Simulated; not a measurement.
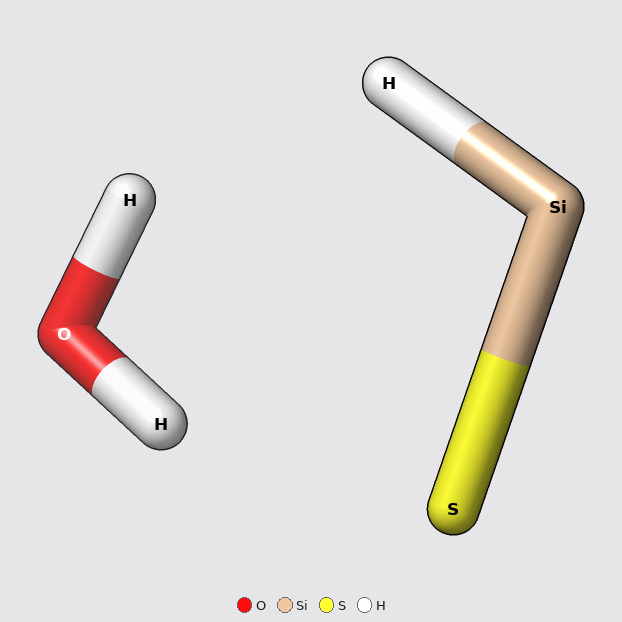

Charge −1, singlet. Computed geometry: PBE0-D4/def2-TZVPD optimisation. No frequency run is at hand to confirm it as a minimum. Method: RKS PBE0-D4/def2-TZVPPD.

What does the calculation give?

The species is H₃OSSi⁻.
- HOMO energy (Kohn–Sham orbital): −0.92 eV

The PBE0-D4/def2-TZVPPD run behind this (6 atoms in its input) needed 2.3 s of wall time on 2 threads of Arm Neoverse V2. The host was shared, so the time is rough. The program was a development build.
